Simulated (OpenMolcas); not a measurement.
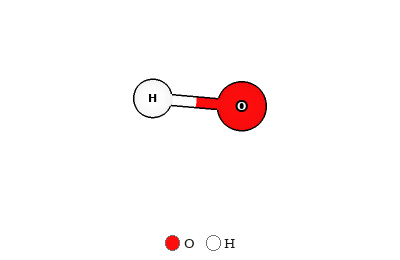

Figure 1. The molecule at the reference distance of 0.974 Å.

# OH: relativistic diatomic calculation

- system: OH.
- method: SA-CASSCF(5,4)/XMS-CASPT2 + RASSI spin-orbit (X2C scalar, AMFI), ANO-RCC-VTZP (OpenMolcas)

**Results in brief**

| quantity | value |
| --- | --- |
| outcome | converged; components of a degenerate state are split by 610 cm⁻¹ |
| lowest spin-free state | ²Π |
| lowest spin-orbit level | Ω = 3/2, −75.68400 hartree |
| next level | Ω = 1/2, 138 cm⁻¹ |
| hardware | 1 thread of Arm Neoverse V2, 24 GiB of memory available, shared host |
| wall time | 8.1 s |

**Remarks**

To bear in mind: the two components of ²Δ at 10.64 eV, degenerate in CASSCF as they must be, are split by 610 cm⁻¹ in XMS-CASPT2, an artefact that passes into its spin-orbit levels; 4 of the 16 spin-orbit states have no clean Ω, so their splittings aren't to be trusted.

**Input**
```
&GATEWAY
Coord
2
angstrom
O 0.0 0.0 0.0
H 0.0 0.0 0.9740
Basis=ANO-RCC-VTZP
Group=XY
RX2C
AMFI
ANGMom
0.0 0.0 0.0
RICD
&SEWARD
&GUESSORB
&RASSCF
FileOrb=$CurrDir/o22.orb
Symmetry=2
Spin=2
nActEl=5 0 0
Inactive=2 0
RAS2=2 2
CIRoot=2 2 1
Linear
Iterations=120 100
OrbListing=Nothing
PRWF=0.15
>>COPY $Project.RasOrb $CurrDir/o22.orb
>>COPY $Project.rasscf.h5 $CurrDir/r22.h5
&CASPT2
XMultistate=all
Imaginary=0.2
IPEA=0.25
MaxIter=40
>>COPY $Project.JobMix JOB001
&RASSCF
CIOnly
FileOrb=$CurrDir/ref.orb
Symmetry=1
Spin=4
nActEl=5 0 0
Inactive=2 0
RAS2=2 2
CIRoot=1 1 1
Linear
Iterations=120 100
OrbListing=Nothing
PRWF=0.15
>>COPY $Project.RasOrb $CurrDir/o41.orb
>>COPY $Project.rasscf.h5 $CurrDir/r41.h5
&CASPT2
XMultistate=all
Imaginary=0.2
IPEA=0.25
MaxIter=40
>>COPY $Project.JobMix JOB002
&RASSCF
CIOnly
FileOrb=$CurrDir/ref.orb
Symmetry=1
Spin=2
nActEl=5 0 0
Inactive=2 0
RAS2=2 2
CIRoot=4 4 1
Linear
Iterations=120 100
OrbListing=Nothing
PRWF=0.15
>>COPY $Project.RasOrb $CurrDir/o21.orb
>>COPY $Project.rasscf.h5 $CurrDir/r21.h5
&CASPT2
XMultistate=all
Imaginary=0.2
IPEA=0.25
MaxIter=40
>>COPY $Project.JobMix JOB003
&RASSI
Nr of JobIphs=3 2 1 4
1 2
1
1 2 3 4
SpinOrbit
EJob
Omega
MEES
MESO
Properties=4
'AngMom' 3 'Mltpl  1' 1 'Mltpl  1' 2 'Mltpl  1' 3
Thrs=1.0d-4
>>COPY $Project.rassi.h5 $CurrDir/so.h5
```

The first orbital files come from an earlier step.

Run as:
```bash
pymolcas m.inp (one call a module block, same work directory)
```

**The program's output (extracts)**
```
++    Wave function specifications:
      Number of closed shell electrons           4
      Number of electrons in active shells       5
      Number of inactive orbitals                2
      Number of active orbitals                  4
      Number of secondary orbitals              38
      Spin quantum number                      0.5
      State symmetry                             2
++    Orbital specifications:
      Symmetry species                           1   2
                                                 a   b
      Frozen orbitals                            0   0
      Inactive orbitals                          2   0
      Active orbitals                            2   2
      RAS2 orbitals                              2   2
      Secondary orbitals                        20  18
      Number of basis functions                 24  20
      printout of CI-coefficients larger than  0.15 for root  1
      energy=     -75.495958
      conf/sym  11 22     Coeff  Weight
             7  02 2u   0.99372 0.98748
      printout of CI-coefficients larger than  0.15 for root  2
      energy=     -75.495958
      conf/sym  11 22     Coeff  Weight
             8  02 u2  -0.99372 0.98748
      Natural orbitals and occupation numbers for root  1
      sym 1:   0.023673   1.976668
      sym 2:   1.999659   1.000000
      Natural orbitals and occupation numbers for root  2
      sym 1:   0.023673   1.976668
      sym 2:   1.000000   1.999659
      RASSCF energy for state  2                    -75.49595836
::    RASSCF root number  1 Total energy:    -75.49595836
::    RASSCF root number  2 Total energy:    -75.49595836
      Von Neumann Entropy (Root   1) =  0.59274
++    Wave function specifications:
      Number of closed shell electrons           2
      Number of electrons in active shells       5
      Number of inactive orbitals                1
      Number of active orbitals                  4
      Number of secondary orbitals              38
      Spin quantum number                      0.5
      State symmetry                             2
      Number of CSFs                            10
      Number of CASSCF root(s) available         2
      CASPT2 state passed to geometry opt.       2
      A file JOBMIX will be created
      This is a MULTI-STATE CASSCF reference
      Number of CI roots used                    2
      These are:                                 1   2
      Off-diagonal elements of Heff are computed
  FINAL CASPT2 RESULT:
      Reference energy:         -75.4959583642
      E2 (Non-variational):      -0.1871762182
      Shift correction:          -0.0005508155
      E2 (Variational):          -0.1877270337
      Total energy:             -75.6836853979
      Reference weight:           0.95784
  FINAL CASPT2 RESULT:
      Reference energy:         -75.4959583637
      E2 (Non-variational):      -0.1871762184
      Shift correction:          -0.0005508155
      E2 (Variational):          -0.1877270339
      Total energy:             -75.6836853976
      Reference weight:           0.95784
       Total XMS-CASPT2 energies:
::    XMS-CASPT2 Root  1     Total energy:    -75.68368540
::    XMS-CASPT2 Root  2     Total energy:    -75.68368540
++    Wave function specifications:
      Number of closed shell electrons           4
      Number of electrons in active shells       5
      Number of inactive orbitals                2
      Number of active orbitals                  4
      Number of secondary orbitals              38
      Spin quantum number                      1.5
      State symmetry                             1
      printout of CI-coefficients larger than  0.15 for root  1
      energy=     -74.877502
      conf/sym  11 22     Coeff  Weight
             2  u2 uu  -0.99556 0.99114
      Natural orbitals and occupation numbers for root  1
      sym 1:   1.000000   2.000000
      sym 2:   1.000000   1.000000
      RASSCF energy for state  1                    -74.87750183
::    RASSCF root number  1 Total energy:    -74.87750183
      Von Neumann Entropy (Root   1) =  1.50000
++    Wave function specifications:
      Number of closed shell electrons           2
      Number of electrons in active shells       5
      Number of inactive orbitals                1
      Number of active orbitals                  4
      Number of secondary orbitals              38
      Spin quantum number                      1.5
      State symmetry                             1
      Number of CSFs                             2
      Number of CASSCF root(s) available         1
      CASPT2 state passed to geometry opt.       1
      A file JOBMIX will be created
      This is a CASSCF or RASSCF reference function
  FINAL CASPT2 RESULT:
      Reference energy:         -74.8775018430
      E2 (Non-variational):      -0.4459633200
      Shift correction:          -0.0405428494
      E2 (Variational):          -0.4865061694
      Total energy:             -75.3640080124
      Reference weight:           0.67899
++    Wave function specifications:
      Number of closed shell electrons           4
      Number of electrons in active shells       5
      Number of inactive orbitals                2
      Number of active orbitals                  4
      Number of secondary orbitals              38
      Spin quantum number                      0.5
      State symmetry                             1
      printout of CI-coefficients larger than  0.15 for root  1
      energy=     -75.157950
      conf/sym  11 22     Coeff  Weight
            10  0u 22   0.99191 0.98388
      printout of CI-coefficients larger than  0.15 for root  2
      energy=     -74.815725
      conf/sym  11 22     Coeff  Weight
             6  u2 du  -0.85589 0.73255
             7  u2 ud   0.49415 0.24418
      printout of CI-coefficients larger than  0.15 for root  3
      energy=     -74.779613
      conf/sym  11 22     Coeff  Weight
             5  u2 20   0.70142 0.49199
             8  u2 02  -0.70142 0.49199
      printout of CI-coefficients larger than  0.15 for root  4
      energy=     -74.779613
      conf/sym  11 22     Coeff  Weight
             6  u2 du   0.49598 0.24599
             7  u2 ud   0.85906 0.73798
      Natural orbitals and occupation numbers for root  1
      sym 1:   0.010469   1.007181
      sym 2:   1.991175   1.991175
      Natural orbitals and occupation numbers for root  2
      sym 1:   1.000000   2.000000
      sym 2:   1.000000   1.000000
      Natural orbitals and occupation numbers for root  3
      sym 1:   1.000000   2.000000
      sym 2:   1.000000   1.000000
      Natural orbitals and occupation numbers for root  4
      sym 1:   1.000000   2.000000
      sym 2:   1.000000   1.000000
      RASSCF energy for state  4                    -74.77961266
::    RASSCF root number  1 Total energy:    -75.15794963
::    RASSCF root number  2 Total energy:    -74.81572547
::    RASSCF root number  3 Total energy:    -74.77961266
::    RASSCF root number  4 Total energy:    -74.77961266
      Von Neumann Entropy (Root   1) =  0.55076
++    Wave function specifications:
      Number of closed shell electrons           2
      Number of electrons in active shells       5
      Number of inactive orbitals                1
      Number of active orbitals                  4
      Number of secondary orbitals              38
      Spin quantum number                      0.5
      State symmetry                             1
      Number of CSFs                            10
      Number of CASSCF root(s) available         4
      CASPT2 state passed to geometry opt.       4
      A file JOBMIX will be created
      This is a MULTI-STATE CASSCF reference
      Number of CI roots used                    4
      These are:                                 1   2   3   4
      Off-diagonal elements of Heff are computed
  FINAL CASPT2 RESULT:
      Reference energy:         -75.1579496431
      E2 (Non-variational):      -0.3670366495
      Shift correction:          -0.0213318039
      E2 (Variational):          -0.3883684534
      Total energy:             -75.5463180965
      Reference weight:           0.75969
  FINAL CASPT2 RESULT:
      Reference energy:         -74.8157254826
      E2 (Non-variational):      -0.4679701080
      Shift correction:          -0.0547496649
      E2 (Variational):          -0.5227197729
      Total energy:             -75.3384452554
      Reference weight:           0.63999
  FINAL CASPT2 RESULT:
      Reference energy:         -74.7796126667
      E2 (Non-variational):      -0.4635773058
      Shift correction:          -0.0495229510
      E2 (Variational):          -0.5131002567
      Total energy:             -75.2927129234
      Reference weight:           0.65652
  FINAL CASPT2 RESULT:
      Reference energy:         -74.7796126667
      E2 (Non-variational):      -0.4648809447
      Shift correction:          -0.0509995522
      E2 (Variational):          -0.5158804969
      Total energy:             -75.2954931636
      Reference weight:           0.65291
       Total XMS-CASPT2 energies:
::    XMS-CASPT2 Root  1     Total energy:    -75.54631810
::    XMS-CASPT2 Root  2     Total energy:    -75.33844526
::    XMS-CASPT2 Root  3     Total energy:    -75.29549316
::    XMS-CASPT2 Root  4     Total energy:    -75.29271292
  SPIN-FREE ENERGIES:
  (Shifted by EMIN (a.u.) =        -75.6836853979)
 SF State       Relative EMIN(au)   Rel lowest level(eV)    D:o, cm**(-1)      Abs_M
     1             0.0000000000        0.0000000000              0.0000         1.0
     2             0.0000000000        0.0000000000              0.0000         1.0
     4             0.1373673014        3.7379546958          30148.6378         0.0
     3             0.3196773855        8.6988648119          70161.0763         0.0
     5             0.3452401424        9.3944628635          75771.4530         0.0
     6             0.3881922343       10.5632488246          85198.3475         2.0
     7             0.3909724745       10.6389030142          85808.5397         2.0
++ Dipole transition strengths (spin-free states):
     for osc. strength at least  1.00000000E-05
      From   To        Osc. strength     Einstein coefficients Ax, Ay, Az (sec-1)    Total A (sec-1)
         1    4       3.03167907E-03  1.83800983E+06  5.50661796E+01  0.00000000E+00  1.83806490E+06
         1    6       2.49533519E-05  1.24833379E+03  1.19570172E+05  0.00000000E+00  1.20818506E+05
         1    7       2.51320495E-05  1.22157614E+05  1.27534906E+03  0.00000000E+00  1.23432963E+05
         2    4       3.03167912E-03  5.50661801E+01  1.83800987E+06  0.00000000E+00  1.83806493E+06
         2    6       2.49533405E-05  1.19570116E+05  1.24833502E+03  0.00000000E+00  1.20818451E+05
         2    7       2.51320756E-05  1.27534843E+03  1.22157743E+05  0.00000000E+00  1.23433092E+05
 Electric-quadrupole - electric-quadrupole not included
 Electric-dipole - electric-octupole not included
 Electric-dipole - magnetic-quadrupole not included
   Eigenvalues of complex Hamiltonian:
  (Shifted by EMIN (a.u.) =        -75.6836853979)
 SO State       Relative EMIN(au)   Rel lowest level(eV)    D:o, cm**(-1)      Omega
     1            -0.0003147599        0.0000000000              0.0000         1.5
     2            -0.0003147599        0.0000000000              0.0000         1.5
     3             0.0003123589        0.0170647734            137.6367         0.5
     4             0.0003123589        0.0170647734            137.6367         0.5
     5             0.1373680029        3.7465388403          30217.8736         0.5
     6             0.1373680029        3.7465388403          30217.8736         0.5
     7             0.3196776341        8.7074366290          70230.2127         0.5
     8             0.3196776341        8.7074366290          70230.2127         0.5
     9             0.3196780946        8.7074491603          70230.3138         1.5
    10             0.3196780946        8.7074491603          70230.3138         1.5
    11             0.3452402742        9.4030315034          75840.5637         0.5
    12             0.3452402742        9.4030315034          75840.5637         0.5
    13             0.3881925404       10.5718222096          85267.4965         2.1
    14             0.3881925404       10.5718222096          85267.4965         2.1
    15             0.3909727785       10.6474763418          85877.6883         2.1
    16             0.3909727785       10.6474763418          85877.6883         2.1
 Weights of the five most important spin-orbit-free states for each spin-orbit state.
 SO State  Total energy (au)           Spin-free states, spin, and weights
    1        -0.000315       2 0.5  0.5000    1 0.5  0.5000    3 1.5  0.0000    6 0.5  0.0000    7 0.5  0.0000
    2        -0.000315       2 0.5  0.5000    1 0.5  0.5000    3 1.5  0.0000    6 0.5  0.0000    7 0.5  0.0000
    3         0.000312       1 0.5  0.5000    2 0.5  0.5000    4 0.5  0.0000    3 1.5  0.0000    5 0.5  0.0000
    4         0.000312       1 0.5  0.5000    2 0.5  0.5000    4 0.5  0.0000    3 1.5  0.0000    5 0.5  0.0000
    5         0.137368       4 0.5  1.0000    2 0.5  0.0000    1 0.5  0.0000    3 1.5  0.0000    5 0.5  0.0000
    6         0.137368       4 0.5  1.0000    2 0.5  0.0000    1 0.5  0.0000    3 1.5  0.0000    5 0.5  0.0000
    7         0.319678       3 1.5  1.0000    2 0.5  0.0000    1 0.5  0.0000    4 0.5  0.0000    5 0.5  0.0000
    8         0.319678       3 1.5  1.0000    2 0.5  0.0000    1 0.5  0.0000    4 0.5  0.0000    5 0.5  0.0000
    9         0.319678       3 1.5  1.0000    2 0.5  0.0000    1 0.5  0.0000    6 0.5  0.0000    7 0.5  0.0000
   10         0.319678       3 1.5  1.0000    2 0.5  0.0000    1 0.5  0.0000    6 0.5  0.0000    7 0.5  0.0000
   11         0.345240       5 0.5  1.0000    1 0.5  0.0000    2 0.5  0.0000    4 0.5  0.0000    3 1.5  0.0000
   12         0.345240       5 0.5  1.0000    1 0.5  0.0000    2 0.5  0.0000    4 0.5  0.0000    3 1.5  0.0000
   13         0.388193       6 0.5  1.0000    2 0.5  0.0000    1 0.5  0.0000    7 0.5  0.0000    3 1.5  0.0000
   14         0.388193       6 0.5  1.0000    2 0.5  0.0000    1 0.5  0.0000    7 0.5  0.0000    3 1.5  0.0000
   15         0.390973       7 0.5  1.0000    1 0.5  0.0000    2 0.5  0.0000    6 0.5  0.0000    3 1.5  0.0000
   16         0.390973       7 0.5  1.0000    1 0.5  0.0000    2 0.5  0.0000    6 0.5  0.0000    3 1.5  0.0000
++ Dipole transition strengths (SO states):
        for osc. strength at least   1.00000000E-05
      From   To        Osc. strength     Einstein coefficients Ax, Ay, Az (sec-1)    Total A (sec-1)
         1    5       3.03862584E-03  9.25373918E+05  9.25373934E+05  0.00000000E+00  1.85074785E+06
         1   13       2.49789856E-05  6.05694945E+04  6.05695233E+04  0.00000000E+00  1.21139018E+05
         1   15       2.51466998E-05  6.18519920E+04  6.18520570E+04  0.00000000E+00  1.23704049E+05
         2    6       3.03862584E-03  9.25373918E+05  9.25373934E+05  0.00000000E+00  1.85074785E+06
         2   14       2.49789856E-05  6.05694945E+04  6.05695233E+04  0.00000000E+00  1.21139018E+05
         2   16       2.51466998E-05  6.18519920E+04  6.18520570E+04  0.00000000E+00  1.23704049E+05
         3    5       3.02478362E-03  9.12786157E+05  9.12786173E+05  0.00000000E+00  1.82557233E+06
         3   13       2.49257330E-05  6.02454013E+04  6.02454301E+04  0.00000000E+00  1.20490831E+05
         3   15       2.51154304E-05  6.15772244E+04  6.15772890E+04  0.00000000E+00  1.23154513E+05
         4    6       3.02478362E-03  9.12786157E+05  9.12786173E+05  0.00000000E+00  1.82557233E+06
         4   14       2.49257330E-05  6.02454013E+04  6.02454301E+04  0.00000000E+00  1.20490831E+05
         4   16       2.51154304E-05  6.15772244E+04  6.15772890E+04  0.00000000E+00  1.23154513E+05
 Electric-quadrupole - electric-quadrupole not included
 Electric-dipole - electric-octupole not included
 Electric-dipole - magnetic-quadrupole not included
```

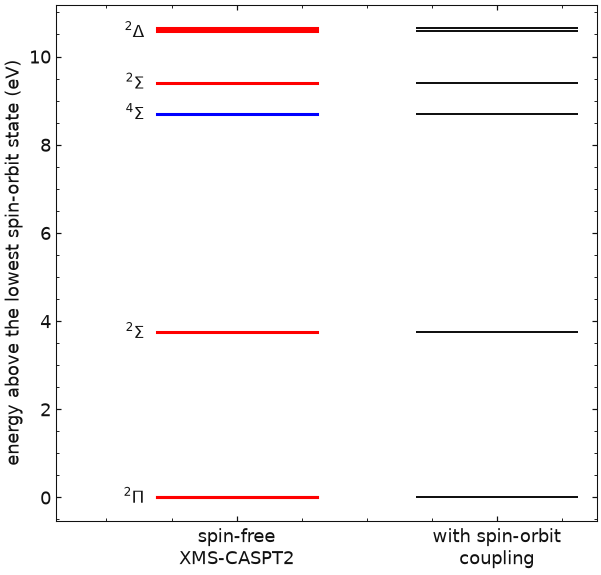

Figure 2. States up to 11 eV at 0.974 Å, without spin-orbit coupling (left, a colour for each spin multiplicity) and with it (right, where close levels merge). The spin-free states run ²Π (0.00 eV), ²Σ (3.74 eV), ⁴Σ (8.70 eV), ²Σ (9.39 eV), ²Δ (10.56 eV) from the lowest. The lowest spin-orbit levels have |Ω| = 3/2 (0 cm⁻¹), 1/2 (138 cm⁻¹), 1/2 (30,218 cm⁻¹), 1/2 (70,230 cm⁻¹), 3/2 (70,230 cm⁻¹).
